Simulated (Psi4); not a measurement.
**PBE0/6-31G(d) (density fitting with def2-universal-jkfit, spherical functions, sweep point 3) run of COF2 (carbonyl fluoride)**

What is the vertical electron affinity of COF2 (carbonyl fluoride) at PBE0/6-31G* (density fitting with def2-universal-jkfit, spherical functions, sweep point 3)? 

The results are computed with Psi4 1.11.

2 further runs of the same task are left out: 2 set aside as unsound or not needed.

## (1) The structure to begin with

COF2: 4 atoms, total charge 0, spin state singlet. SMILES: `O=C(F)F`. The shape is that of a PBE0-D4/def2-TZVP optimisation.

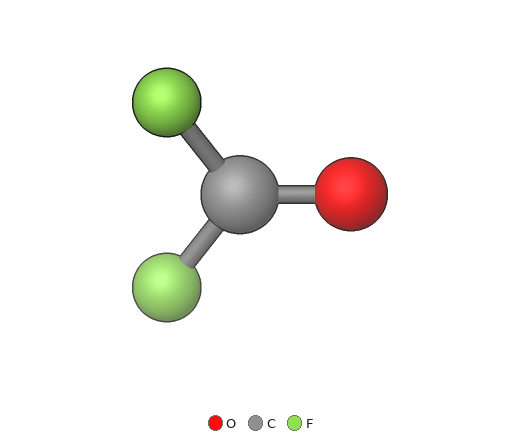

Viewed from a chosen angle; oxygen red, carbon grey, fluorine green.

## (2) A single-point energy at PBE0/6-31G(d) (density fitting with def2-universal-jkfit, spherical functions, sweep point 3)

calc.in reads:

```
memory 1600 MB

molecule geom {
  O     -2.34828707    -0.29744289     0.29084775
  C     -0.17353355    -0.02197751     0.02148619
  F      1.59774454    -1.56217990     0.80250999
  F      0.92405718     1.88160030    -1.11486282
  units au
  symmetry c1
}

set basis 6-31G*
set reference rks
set puream true
set scf_type df
set dft_radial_points 99
set dft_spherical_points 590
set df_basis_scf def2-universal-jkfit

E, wfn = energy('pbe0', return_wfn=True)
```

Launch:

```console
$ psi4 calc.in calc.out -n 1
```

calc.out:

```text
[...]
  Running in c1 symmetry.
[...]
  Nuclear repulsion =  120.136422958684221
[...]
  Multiplicity = 1
[...]
  Nalpha       = 16
  Nbeta        = 16
[...]
    Number of basis functions: 56
[...]
   @DF-RKS iter   1:  -312.56409070452122   -9.90093e-02   1.10471e-02 ADIIS/DIIS
[...]
   @DF-RKS iter   8:  -312.70261929444598   -1.62270e-08   2.96106e-07 DIIS
[...]
    Orbital Energies [Eh]
    ---------------------
    Doubly Occupied:
       1A    -24.853219     2A    -24.853187     3A    -19.268002
       4A    -10.489547     5A     -1.370390     6A     -1.296292
       7A     -1.141518     8A     -0.711111     9A     -0.639974
      10A     -0.592388    11A     -0.560968    12A     -0.491133
      13A     -0.484890    14A     -0.470343    15A     -0.409968
      16A     -0.365726
[...]
  @DF-RKS Final Energy:  -312.70261929444598
   => Energetics <=
    Nuclear Repulsion Energy =            120.1364229586842214
    One-Electron Energy =                -670.9580232939096049
    Two-Electron Energy =                 264.3868488775414107
    DFT Exchange-Correlation Energy =     -26.2678678367619831
    Empirical Dispersion Energy =           0.0000000000000000
    VV10 Nonlocal Energy =                  0.0000000000000000
    Total Energy =                       -312.7026192944459808
[...]
 Multipole Moments:
 ------------------------------------------------------------------------------------
     Multipole            Electronic (a.u.)      Nuclear  (a.u.)        Total (a.u.)
 ------------------------------------------------------------------------------------
 L = 1.  Multiply by 2.5417464519 to convert [e a0] to [Debye]
 Dipole X            :          1.5997349           -1.1401014            0.4596336
 Dipole Y            :          0.2026357           -0.1444089            0.0582268
 Dipole Z            :         -0.1981433            0.1412094           -0.0569339
 Magnitude           :                                                    0.4667921
[...]
```

It took 8.1 s on 1 thread of Intel Xeon at 2.70GHz, shared host; peak memory 0.55 GiB.

## (3) The doublet anion at the same level

cf2o.inp reads:

```
memory 1.6 GB

molecule mol {
  -1 2
  O     -2.34828707    -0.29744289     0.29084775
  C     -0.17353355    -0.02197751     0.02148619
  F      1.59774454    -1.56217990     0.80250999
  F      0.92405718     1.88160030    -1.11486282
  units bohr
  symmetry c1
}

set {
  reference            uks
  puream               true
  scf_type             df
  dft_radial_points    99
  dft_spherical_points 590
  df_basis_scf         def2-universal-jkfit
  maxiter              100
}

result = energy('pbe0/6-31G*')
print_variables()
```

Launch:

```console
$ psi4 cf2o.inp cf2o.out -n 1
```

cf2o.out:

```text
[...]
  Running in c1 symmetry.
[...]
  Nuclear repulsion =  120.136422958684221
[...]
  Multiplicity = 2
[...]
  Nalpha       = 17
  Nbeta        = 16
[...]
    Number of basis functions: 56
[...]
   @DF-UKS iter   1:  -312.40323791973691    6.18435e-02   1.24698e-02 DIIS/ADIIS
[...]
   @DF-UKS iter   8:  -312.58526203121983   -7.96849e-08   7.37012e-07 DIIS
[...]
   @S^2 Observed:                7.533000903E-01
[...]
    Orbital Energies [Eh]
    ---------------------
    Alpha Occupied:
       1A    -24.514705     2A    -24.514676     3A    -18.872903
       4A    -10.043685     5A     -1.033582     6A     -0.965793
       7A     -0.766557     8A     -0.386265     9A     -0.308397
      10A     -0.271160    11A     -0.230579    12A     -0.180807
      13A     -0.152101    14A     -0.143690    15A     -0.081588
      16A     -0.015209    17A      0.236018
    Alpha Virtual:
      18A      0.427674    19A      0.614035    20A      0.659624
      21A      0.785478    22A      0.804220    23A      0.812948
      24A      1.032886    25A      1.174899    26A      1.277878
[...]
  @DF-UKS Final Energy:  -312.58526203121983
   => Energetics <=
    Nuclear Repulsion Energy =            120.1364229586842214
    One-Electron Energy =                -681.9420623192950188
    Two-Electron Energy =                 275.8562266617119576
    DFT Exchange-Correlation Energy =     -26.6358493323209409
    Empirical Dispersion Energy =           0.0000000000000000
    VV10 Nonlocal Energy =                  0.0000000000000000
    Total Energy =                       -312.5852620312198269
[...]
 Multipole Moments:
 ------------------------------------------------------------------------------------
     Multipole            Electronic (a.u.)      Nuclear  (a.u.)        Total (a.u.)
 ------------------------------------------------------------------------------------
 L = 1.  Multiply by 2.5417464519 to convert [e a0] to [Debye]
 Dipole X            :          2.1857312           -1.1401014            1.0456299
 Dipole Y            :          0.2768603           -0.1444089            0.1324514
 Dipole Z            :         -0.2707214            0.1412094           -0.1295120
 Magnitude           :                                                    1.0619127
[...]
```

Run time: 9.6 s. Hardware: 1 thread of Intel Xeon at 2.70GHz, shared host; peak memory 0.55 GiB.

## (4) What came out

At PBE0/6-31G* (density fitting with def2-universal-jkfit, spherical functions, sweep point 3):

| quantity | value |
| --- | --- |
| singlet COF2: total energy | -312.70262 Eh |
| singlet COF2: dipole moment | 1.19 D |
| singlet COF2: HOMO energy | -9.95 eV |
| singlet COF2: LUMO energy | 0.02 eV |
| singlet COF2: HOMO–LUMO gap | 9.98 eV |
| doublet anion: total energy | -312.58526 Eh |
| doublet anion: HOMO energy (highest over α and β) | 6.42 eV |
| doublet anion: LUMO energy (lowest over α and β) | 11.01 eV |
| doublet anion: ⟨S²⟩ | 0.753 |
| vertical electron affinity (to the doublet anion) | -3.193 eV |

**Reading.** The anion lies 3.19 eV (308 kJ/mol) above the neutral: the electron isn't bound at this level, and such a value depends on the basis. Without diffuse functions anions come out too high. The HOMO (doublet anion) lies at positive energy, 6.42 eV; only total energies tell whether the electron is bound.
